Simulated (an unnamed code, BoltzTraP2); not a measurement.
**Strain and the band edges of CeBeN2 (invented, started as alpha-NaFeO2)**

Aim: how do the band edges of CeBeN2 (invented, started as alpha-NaFeO2) move and split under small strains? The cell was relaxed beforehand at this level; its volume lies 17.8 % over that of the starting entry.

Calculated with the unnamed code; DFT LDA, scalar-relativistic, plane waves, PAW.

## (1) The structure

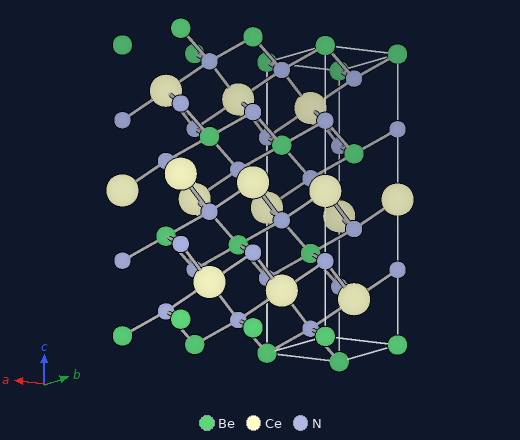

The cell as given, from a free direction (beryllium green, cerium light yellow, nitrogen light blue). 3×1×1 cells are drawn. This picture shows the conventional cell, with its axes. Bonds to atoms that aren't drawn are left out. Some periodic images of atoms are drawn too.

## (2) Tighter thresholds

The runs that follow take small differences, which need a base closer to rest than an ordinary relaxation gives.

File input.yaml:

```yaml
crystal:
  lattice:
    - [1.6897835666, 0.9755968426, 4.5377028808]
    - [-1.6897835666, 0.9755968426, 4.5377028808]
    - [0.0, -1.9511941486, 4.5377027812]
  atoms:
    - { symbol: Be, position: [1.0, 0.0, 0.0] }
    - { symbol: Ce, position: [0.5, 0.5, 0.5] }
    - { symbol: "N", position: [0.2585196327, 0.2585196327, 0.2585196327] }
    - { symbol: "N", position: [0.7414803673, 0.7414803673, 0.7414803673] }
kpoints:
  mp_grid: { grid: [9, 9, 9] }
hamiltonian:
  xc: lda
scf:
  occupations: { method: fixed }
output:
  forces: true
  stress: true
  eigenvalues: true
relax:
  adjacent_minimum: "off"
  f_tol: 0.001
  max_steps: 60
  cell: { stress_tol: 0.01 }
```

Launch:

```sh
$ dft run input.yaml --threads 2 --pin off --max-ram 5120MiB --backend cpu --events-out ev --progress --plain --runs-dir out
```

Numbers of over 12 decimals in the logs are rounded to 6 here.

Output:

```text
[...]
cell:  # Å, volume = 44.8834 Å³
    - [1.689917, 0.975674, 4.536952]
    - [-1.689917, 0.975674, 4.536952]
    - [0, -1.951348, 4.536952]
  atoms:
    - { symbol: Be, position: [1.0, 5.551115123125783e-17, -5.551115123125783e-17] }
    - { symbol: Ce, position: [0.5, 0.5, 0.500000] }
    - { symbol: N, position: [0.258503, 0.258503, 0.258503] }
    - { symbol: N, position: [0.741497, 0.741497, 0.741497] }
[key lines of the parts left out:]
SCF converged after 6 iterations
Free energy (F): -7236.274510 eV
Fermi energy:    12.971571 eV
P = ⅓ Tr σ = -0.0009 GPa (-0.009 kbar)
```

Elapsed: 9.4 s, on 2 threads of Arm Neoverse V2, shared host; peak memory 0.37 GiB; 18 s of CPU time.

Little changed from the start: no atom moved by 0.005 Å and no cell edge by 0.1 %.

Numbers from this step:

- free energy: -7236.2745 eV
- pressure: -8.54e-4 GPa
- energy per atom: -1809.0686 eV
- volume per atom: 11.22 Å³
- VBM k: 0.1111, 0.1111, -0.4444
- CBM k: 0.4444, 0.4444, -0.4444
- gap on the ground-state mesh: 0.7069 eV
- direct gap on the ground-state mesh: 1.052 eV

## (3) Effective masses

Central differences along 13 directions give the curvature at each extremum. Two step lengths are used, which the caption names.

File input.yaml:

```yaml
crystal:
  lattice:
    - [1.6899167998, 0.9756737649, 4.5369519224]
    - [-1.6899167998, 0.9756737649, 4.5369519224]
    - [0.0, -1.951347993, 4.5369518228]
  atoms:
    - { symbol: Be, position: [1.0, 0.0, 0.0] }
    - { symbol: Ce, position: [0.5, 0.5, 0.5] }
    - { symbol: "N", position: [0.2585030406, 0.2585030406, 0.2585030406] }
    - { symbol: "N", position: [0.7414969594, 0.7414969594, 0.7414969594] }
kpoints:
  mp_grid: { grid: [9, 9, 9] }
hamiltonian:
  xc: lda
scf:
  occupations: { method: gaussian, width: 0.01 }
  n_extra_bands: 10
output:
  eigenvalues: true
  eigenstates:
    kpoints:
      - [0.381889142, -0.481181019, -0.481181019]
      - [0.384040811, -0.483332688, -0.481181019]
      - [0.383131408, -0.479938752, -0.483665552]
      - [0.387665768, -0.475404392, -0.475404392]
      - [0.384289016, -0.481824063, -0.482937849]
      - [0.382532186, -0.483580893, -0.479424188]
      - [0.387495293, -0.478617787, -0.477096327]
      - [0.379325909, -0.48678717, -0.48526571]
      [... 98 more points cut here ...]
checkpoint:
  read: start.run
  write: ck
  compress: false
  write_wavefunctions: false
  write_every: 100000
```

Output:

```text
[...]
Crystal: 4 atoms, lattice volume = 44.883 Å³
Basis set: ecut = 420 eV, 885 PW (Γ), FFT grids on a1−a3, a2−a3, a3
Bands: 22, of which v1, the nominal top of the filled ones, is band 12 counted from 1 (11 counted from 0)
Symmetry: 12 space group operations
[...]
k-points: 85 of 729
[...]
--- Band table (eV; the first three rows and the last of 85) ---
  k-point 0: bands = [... 8 lower, 9.5688, 11.1809, 11.1809, 11.8622, 13.8683, 14.2407, 14.2407, 14.6255, ... 6 higher]
  k-point 1: bands = [... 8 lower, 9.6814, 10.8982, 11.2438, 11.8484, 13.8804, 14.2116, 14.2262, 14.5615, ... 6 higher]
  k-point 2: bands = [... 8 lower, 10.0756, 10.3687, 11.5414, 11.6848, 13.9421, 14.1641, 14.1770, 14.4294, ... 6 higher]
  k-point 84: bands = [... 8 lower, 10.3648, 10.6097, 10.9319, 11.3003, 13.6784, 14.2287, 14.2475, 14.5874, ... 6 higher]
[key lines of the parts left out:]
SCF converged after 6 iterations
Free energy (F): -7236.274510 eV
Fermi energy:    13.325000 eV
```

Run time: 3 s. Hardware: 2 threads; peak memory 0.36 GiB; 5.7 s of CPU time.

This step gave:

```yaml
gap: 0.6275 eV
least_direct_gap_at_the_extrema: 0.9827 eV
```

Principal masses from central differences at 0.008 and 0.03 1/Å; none where several bands meet, where no mass tensor could be fitted or where the gap at the point is too small for a parabola. Band extrema:

```
      band             point      k1       k2       k3  valleys in the zone  degeneracy  E - E_VBM (eV)  direct gap there (eV)  m1 (m_e)  m2 (m_e)  m3 (m_e)  DOS mass of one valley (m_e)  conductivity mass (m_e)  non-parabolicity (1/eV)
conduction  (0.38,0.52,0.52)  0.3819  -0.4812  -0.4812                    6           1          0.6275                  2.223      3.54      7.36      17.1                          7.64                      6.3                        -
   valence                 L       0        0     -0.5                    3           1               0                 0.9827     0.434     0.831      1.92                         0.884                    0.745                        -
```

The refined gap is 0.627 eV, 79 meV under the value on the ground-state mesh, which misses an extremum. Spin–orbit coupling is left out, and with these heavy atoms it can move the edges and change the masses.

## (4) Strained cell: uniform, +0.5 %

Uniform scaling of the cell gives the volume potentials and the stiffness against it.

The cell differs from the one that the last finished run ended in (a 4.939 → 4.963 Å, b 4.939 → 4.963 Å, c 4.939 → 4.963 Å).

File input.yaml:

```yaml
crystal:
  lattice:
    - [1.6983663838, 0.9805521337, 4.559636682]
    - [-1.6983663838, 0.9805521337, 4.559636682]
    - [0.0, -1.961104733, 4.5596365819]
  atoms:
    - { symbol: Be, position: [1.0, 0.0, 0.0] }
    - { symbol: Ce, position: [0.5, 0.5, 0.5] }
    - { symbol: "N", position: [0.2585030406, 0.2585030406, 0.2585030406] }
    - { symbol: "N", position: [0.7414969594, 0.7414969594, 0.7414969594] }
kpoints:
  mp_grid: { grid: [9, 9, 9] }
hamiltonian:
  xc: lda
scf:
  occupations: { method: gaussian, width: 0.01 }
  n_extra_bands: 7
output:
  forces: true
  stress: true
  eigenvalues: true
  eigenstates:
    kpoints:
      - [-0.381889142, 0.481181019, 0.481181019]
      - [0.481181019, -0.381889142, 0.481181019]
      - [0.481181019, 0.481181019, -0.381889142]
      - [0.0, 0.0, 0.5]
      - [0.0, 0.5, 0.0]
      - [0.5, 0.0, 0.0]
  write_potential: true
  volumetric_format: npy
relax:
  adjacent_minimum: "off"
  f_tol: 0.002
  max_steps: 30
```

Output:

```text
[...]
--- Relaxed structure (4 steps of the walk, 4 accepted, 0 SCFs on fresh bases) ---
  F+E_penalty+E_count = -7236.26928646 eV   max|allowed force component| = 1.506e-4 eV/Å
  atoms:
    - { symbol: Be, position: [1.0, 0.0, -5.551115123125783e-17] }
    - { symbol: Ce, position: [0.5, 0.5, 0.5] }
    - { symbol: N, position: [0.257868, 0.257868, 0.257868] }
    - { symbol: N, position: [0.742132, 0.742132, 0.742132] }
[key lines of the parts left out:]
SCF converged after 6 iterations
Free energy (F): -7236.269286 eV
Fermi energy:    13.052084 eV
P = ⅓ Tr σ = -2.4484 GPa (-24.484 kbar)
```

The job ended after 7.3 s (2 threads; peak memory 0.37 GiB).

Step by step:

```
step  energy less that of the first step (eV)  largest force component (eV/Å)
   1                                   0.0000                          0.1187
   2                                  -0.0007                          0.0652
   3                                  -0.0010                          0.0002
   4                                  -0.0010                          0.0002
```

Forces are held to the 12 operations that the run works with; a distortion that breaks them can't arise in this run.

Final coordinates:

```cif
data_structure
_symmetry_space_group_name_H-M 'P 1'
_symmetry_Int_Tables_number 1
_cell_length_a 4.9635
_cell_length_b 4.9635
_cell_length_c 4.9635
_cell_angle_alpha 40.019
_cell_angle_beta 40.019
_cell_angle_gamma 40.019
_cell_volume 45.56
loop_
_atom_site_label
_atom_site_type_symbol
_atom_site_fract_x
_atom_site_fract_y
_atom_site_fract_z
_atom_site_occupancy
Be1 Be 0.00000 0.00000 0.00000 1
Ce2 Ce 0.50000 0.50000 0.50000 1
N3 N 0.25787 0.25787 0.25787 1
N4 N 0.74213 0.74213 0.74213 1
```

From the run's Fermi level; bands 1 to 12 are filled. Levels at the listed points:

```
     k1       k2       k3  band 10 (eV)  band 11 (eV)  band 12 (eV)  band 13 (eV)  band 14 (eV)  band 15 (eV)
-0.3819   0.4812   0.4812        -2.522        -2.305        -1.857        0.3711        0.8864        0.9301
 0.4812  -0.3819   0.4812        -2.522        -2.305        -1.857        0.3711        0.8864        0.9301
 0.4812   0.4812  -0.3819        -2.522        -2.305        -1.857        0.3711        0.8864        0.9301
      0        0      0.5         -4.01        -1.027       -0.3005        0.7103        0.7963        0.9548
      0      0.5        0         -4.01        -1.027       -0.3005        0.7103        0.7963        0.9548
    0.5        0        0         -4.01        -1.027       -0.3005        0.7103        0.7963        0.9548
```

The pressure is -2.45 GPa.

## (5) Strained cell: uniform, -0.5 %

The opposite sign, so that central differences cancel the even orders.

The cell differs from the one that the last finished run ended in (a 4.963 → 4.914 Å, b 4.963 → 4.914 Å, c 4.963 → 4.914 Å).

input.yaml: that of step 4 with these lines changed.

```diff
@@ -2,5 +2,5 @@
   lattice:
-    - [1.6983663838, 0.9805521337, 4.559636682]
-    - [-1.6983663838, 0.9805521337, 4.559636682]
-    - [0.0, -1.961104733, 4.5596365819]
+    - [1.6814672158, 0.970795396, 4.5142671628]
+    - [-1.6814672158, 0.970795396, 4.5142671628]
+    - [0.0, -1.941591253, 4.5142670636]
   atoms:
```

Output:

```text
[...]
Crystal: 4 atoms, lattice volume = 44.213 Å³
Basis set: ecut = 420 eV, 867 PW (Γ), FFT grids on a1−a2, a2, −a2+a3
Bands: 19, of which v1, the nominal top of the filled ones, is band 12 counted from 1 (11 counted from 0)
Symmetry: 12 space group operations
[...]
k-points: 85 of 729
[...]
--- Relaxed structure (4 steps of the walk, 4 accepted, 0 SCFs on fresh bases) ---
  F+E_penalty+E_count = -7236.26920233 eV   max|allowed force component| = 1.969e-4 eV/Å
  atoms:
    - { symbol: Be, position: [1.0, -5.551115123125783e-17, 0.0] }
    - { symbol: Ce, position: [0.5, 0.5, 0.5] }
    - { symbol: N, position: [0.259147, 0.259147, 0.259147] }
    - { symbol: N, position: [0.740853, 0.740853, 0.740853] }
[key lines of the parts left out:]
SCF converged after 6 iterations
Free energy (F): -7236.269202 eV
Fermi energy:    13.603203 eV
P = ⅓ Tr σ = 2.5979 GPa (25.979 kbar)
```

The job ended after 7.2 s (2 threads; peak memory 0.37 GiB).

Step by step:

```
step  energy less that of the first step (eV)  largest force component (eV/Å)
   1                                   0.0000                          0.1253
   2                                  -0.0009                          0.0573
   3                                  -0.0011                          0.0002
   4                                  -0.0011                          0.0002
```

Forces are held to the 12 operations that the run works with; a distortion that breaks them can't arise in this run.

The relaxed structure:

```cif
data_structure
_symmetry_space_group_name_H-M 'P 1'
_symmetry_Int_Tables_number 1
_cell_length_a 4.9141
_cell_length_b 4.9141
_cell_length_c 4.9141
_cell_angle_alpha 40.019
_cell_angle_beta 40.019
_cell_angle_gamma 40.019
_cell_volume 44.21
loop_
_atom_site_label
_atom_site_type_symbol
_atom_site_fract_x
_atom_site_fract_y
_atom_site_fract_z
_atom_site_occupancy
Be1 Be 0.00000 0.00000 0.00000 1
Ce2 Ce 0.50000 0.50000 0.50000 1
N3 N 0.25915 0.25915 0.25915 1
N4 N 0.74085 0.74085 0.74085 1
```

From the run's Fermi level; bands 1 to 12 are filled. Levels at the listed points:

```
     k1       k2       k3  band 10 (eV)  band 11 (eV)  band 12 (eV)  band 13 (eV)  band 14 (eV)  band 15 (eV)
-0.3819   0.4812   0.4812        -2.598        -2.439        -1.887        0.3276        0.8902        0.9359
 0.4812  -0.3819   0.4812        -2.598        -2.439        -1.887        0.3276        0.8902        0.9359
 0.4812   0.4812  -0.3819        -2.598        -2.439        -1.887        0.3276        0.8902        0.9359
      0        0      0.5        -4.145        -1.055       -0.2541        0.6997         0.797        0.9673
      0      0.5        0        -4.145        -1.055       -0.2541        0.6997         0.797        0.9673
    0.5        0        0        -4.145        -1.055       -0.2541        0.6997         0.797        0.9673
```

The pressure is 2.60 GPa.

## (6) Strained cell: along x, +0.5 %

A stretch along x gives the potentials and stresses for that axis.

input.yaml: that of step 5 with these lines changed.

```diff
@@ -2,5 +2,5 @@
   lattice:
-    - [1.6814672158, 0.970795396, 4.5142671628]
-    - [-1.6814672158, 0.970795396, 4.5142671628]
-    - [0.0, -1.941591253, 4.5142670636]
+    - [1.6983663838, 0.9756737649, 4.5369519224]
+    - [-1.6983663838, 0.9756737649, 4.5369519224]
+    - [0.0, -1.951347993, 4.5369518228]
   atoms:
```

Output:

```text
[...]
Crystal: 4 atoms, lattice volume = 45.108 Å³
Basis set: ecut = 420 eV, 893 PW (Γ), FFT grids on a1−a2, a2, −a2+a3
Bands: 19, of which v1, the nominal top of the filled ones, is band 12 counted from 1 (11 counted from 0)
Symmetry: 4 space group operations
[...]
k-points: 205 of 729
[...]
--- Relaxed structure (4 steps of the walk, 4 accepted, 0 SCFs on fresh bases) ---
  F+E_penalty+E_count = -7236.27376792 eV   max|allowed force component| = 1.539e-5 eV/Å
  atoms:
    - { symbol: Be, position: [1.000000, -5.551115123125783e-17, 5.551115123125783e-17] }
    - { symbol: Ce, position: [0.500000, 0.500000, 0.500000] }
    - { symbol: N, position: [0.256999, 0.256999, 0.260819] }
    - { symbol: N, position: [0.743001, 0.743001, 0.739181] }
[key lines of the parts left out:]
SCF converged after 6 iterations
Free energy (F): -7236.273768 eV
Fermi energy:    13.233945 eV
P = ⅓ Tr σ = -0.9156 GPa (-9.156 kbar)
```

The job ended after 18 s (2 threads; peak memory 0.45 GiB).

Step by step:

```
step  energy less that of the first step (eV)  largest force component (eV/Å)
   1                                   0.0000                          0.0455
   2                                  -0.0004                          0.0229
   3                                  -0.0005                          0.0087
   4                                  -0.0005                          0.0000
```

Forces are held to the 4 operations that the run works with; a distortion that breaks them can't arise in this run.

Final coordinates:

```cif
data_structure
_symmetry_space_group_name_H-M 'P 1'
_symmetry_Int_Tables_number 1
_cell_length_a 4.9417
_cell_length_b 4.9417
_cell_length_c 4.9388
_cell_angle_alpha 40.059
_cell_angle_beta 40.059
_cell_angle_gamma 40.203
_cell_volume 45.11
loop_
_atom_site_label
_atom_site_type_symbol
_atom_site_fract_x
_atom_site_fract_y
_atom_site_fract_z
_atom_site_occupancy
Be1 Be 0.00000 0.00000 0.00000 1
Ce2 Ce 0.50000 0.50000 0.50000 1
N3 N 0.25700 0.25700 0.26082 1
N4 N 0.74300 0.74300 0.73918 1
```

From the run's Fermi level; bands 1 to 12 are filled. Levels at the listed points:

```
     k1       k2       k3  band 10 (eV)  band 11 (eV)  band 12 (eV)  band 13 (eV)  band 14 (eV)  band 15 (eV)
-0.3819   0.4812   0.4812        -2.555        -2.347        -1.856        0.3589        0.8895        0.9328
 0.4812  -0.3819   0.4812        -2.555        -2.347        -1.856        0.3589        0.8895        0.9328
 0.4812   0.4812  -0.3819        -2.544         -2.36        -1.869        0.3624        0.8866         0.933
      0        0      0.5        -4.066        -1.025       -0.3018        0.7034        0.8034        0.9628
      0      0.5        0        -4.048        -1.041       -0.2877        0.7131        0.7942        0.9617
    0.5        0        0        -4.048        -1.041       -0.2877        0.7131        0.7942        0.9617
```

## (7) Strained cell: along x, -0.5 %

The same strain reversed: the difference of the two runs gives the linear term.

input.yaml: that of step 6 with these lines changed.

```diff
@@ -2,4 +2,4 @@
   lattice:
-    - [1.6983663838, 0.9756737649, 4.5369519224]
-    - [-1.6983663838, 0.9756737649, 4.5369519224]
+    - [1.6814672158, 0.9756737649, 4.5369519224]
+    - [-1.6814672158, 0.9756737649, 4.5369519224]
     - [0.0, -1.951347993, 4.5369518228]
```

Output:

```text
[...]
Crystal: 4 atoms, lattice volume = 44.659 Å³
Basis set: ecut = 420 eV, 881 PW (Γ), FFT grids on a1−a2, a2, −a2+a3
Bands: 19, of which v1, the nominal top of the filled ones, is band 12 counted from 1 (11 counted from 0)
Symmetry: 4 space group operations
[...]
k-points: 205 of 729
[...]
--- Relaxed structure (4 steps of the walk, 4 accepted, 0 SCFs on fresh bases) ---
  F+E_penalty+E_count = -7236.27380477 eV   max|allowed force component| = 1.701e-3 eV/Å
  atoms:
    - { symbol: Be, position: [1.000000, 0.0, 5.551115123125783e-17] }
    - { symbol: Ce, position: [0.500000, 0.500000, 0.500000] }
    - { symbol: N, position: [0.260060, 0.260060, 0.256083] }
    - { symbol: N, position: [0.739940, 0.739940, 0.743917] }
[key lines of the parts left out:]
SCF converged after 6 iterations
Free energy (F): -7236.273805 eV
Fermi energy:    13.423362 eV
P = ⅓ Tr σ = 0.9303 GPa (9.303 kbar)
```

It took 18 s on 2 threads; peak memory 0.45 GiB; 34 s of CPU time.

Step by step:

```
step  energy less that of the first step (eV)  largest force component (eV/Å)
   1                                   0.0000                          0.0471
   2                                  -0.0004                          0.0220
   3                                  -0.0005                          0.0086
   4                                  -0.0005                          0.0017
```

Forces are held to the 4 operations that the run works with; a distortion that breaks them can't arise in this run.

Final coordinates:

```
Be Ce N
1.0
     1.68147    0.97567    4.53695
    -1.68147    0.97567    4.53695
     0.00000   -1.95135    4.53695
Be Ce N
1 1 2
Direct
  0.00000 0.00000 0.00000
  0.50000 0.50000 0.50000
  0.26006 0.26006 0.25608
  0.73994 0.73994 0.74392
```

From the run's Fermi level; bands 1 to 12 are filled. Levels at the listed points:

```
     k1       k2       k3  band 10 (eV)  band 11 (eV)  band 12 (eV)  band 13 (eV)  band 14 (eV)  band 15 (eV)
-0.3819   0.4812   0.4812        -2.572        -2.401        -1.896        0.3343        0.8804        0.9266
 0.4812  -0.3819   0.4812        -2.572        -2.401        -1.896        0.3343        0.8804        0.9266
 0.4812   0.4812  -0.3819        -2.582        -2.389        -1.883        0.3305        0.8837        0.9262
      0        0      0.5        -4.092        -1.063       -0.2585        0.7004        0.7825        0.9528
      0      0.5        0        -4.114        -1.049       -0.2748        0.6902        0.7931        0.9536
    0.5        0        0        -4.114        -1.049       -0.2748        0.6902        0.7931        0.9536
```

[end of part 1 of 2]

[Launcher and loader lines and one remark on files are left out of these logs.]

[Logs are printed without paths, hosts, clocks, repeated set-up lines and the standing remarks that a program may print on its own settings, such as how far it seeks lower states.]

[Hosts, paths, dates, database ids (printed as entryN), source tags and the programs' standing remarks are cut or masked in the printed files.]
